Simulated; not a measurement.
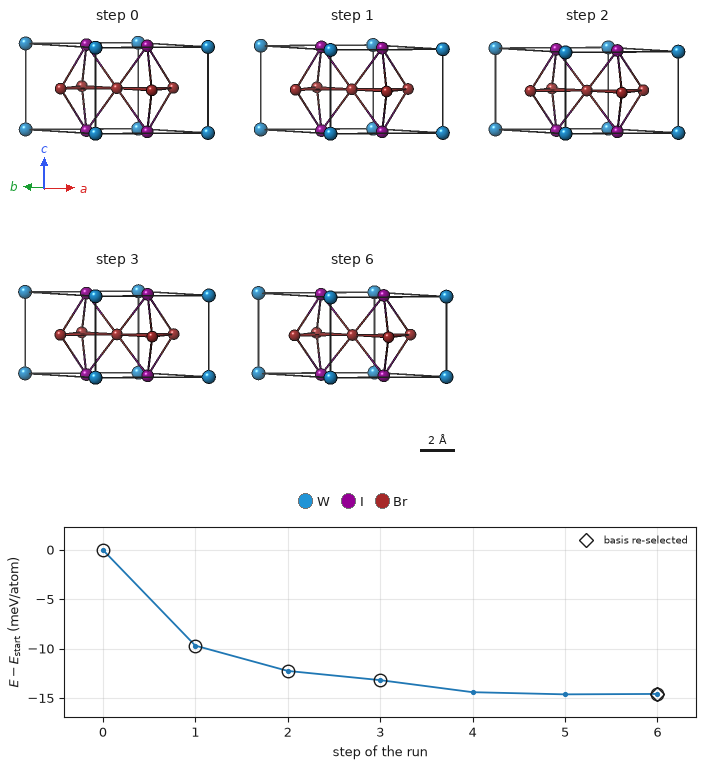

Frames of a relaxation of solid WI2Br3 (a generated structure, set up in P6/mmm), marked on the history of the run. A ball-and-stick model of the cell of the calculation, seen from a free direction.

Method: DFT PBE, scalar-relativistic, plane waves, PAW.

The input:
```yaml
crystal:
  lattice:
    - [6.85087968, 0.0, 0.0]
    - [-3.42543984, 5.93303584, 0.0]
    - [0.0, 0.0, 5.19353872]
  atoms:
    - { symbol: W, position: [0.0, 0.0, 0.0], spin: 4.91 }
    - { symbol: I, position: [0.66666667, 0.33333333, 0.0] }
    - { symbol: I, position: [0.33333333, 0.66666667, 0.0] }
    - { symbol: Br, position: [0.0, 0.5, 0.5] }
    - { symbol: Br, position: [0.5, 0.5, 0.5] }
    - { symbol: Br, position: [0.5, 0.0, 0.5] }
basis:
  ecutwfc: 420
kpoints:
  mp_grid: { grid: [6, 6, 8] }
hamiltonian:
  xc: pbe
scf:
  occupations: { method: gaussian, width: 0.1 }
output:
  forces: true
  stress: true
  eigenvalues: true
  populations: true
magnetization:
  spin_polarized: true
relax:
  adjacent_minimum: "off"
  f_tol: 0.01
  max_steps: 80
  cell: { stress_tol: 0.05 }
```

Command:
```bash
dft run input.yaml --threads 1 --pin off --max-ram 2048MiB --backend cpu --events-out ev --progress --plain --runs-dir out
```

> What happens along the run?

The atoms keep their places relative to the cell (all moves are under 0.005 Å). Cell: a = b 6.851 → 7.062 Å (+3.1 %), c 5.194 → 4.849 Å (−6.6 %). Volume −0.8 %. Among the contacts that change: Br4–Br5 3.425 → 3.531 Å, I2–Br4 3.264 → 3.168 Å. The space group stays P6/mmm (No. 191). After 5 accepted moves (6 points after the start) the energy has fallen by 14.6 meV per atom. All forces vanish by symmetry, so only the cell relaxes. The pressure goes from −1.11 to 0.00 GPa. At 1 point the geometry stayed and the basis and grid were re-selected for the new cell (energy shift of less than 0.05 meV per atom at most each time). Energy changes below include the shifts from bases selected anew. From step 0 to 1: volume −2.9 %, energy −9.7 meV per atom. From step 1 to 2: volume −2.0 %, energy −2.6 meV per atom. From step 2 to 3: volume +1.2 %, energy −0.9 meV per atom. From step 3 to 6: volume +3.1 %, energy −1.4 meV per atom.

The PBE cell relaxation behind this (6 atoms in its input) took 5.2 min (wall time) on one thread of Arm Neoverse V2, with a peak memory of 0.8 GiB. The host was shared, so the time is rough. The program was a development build.
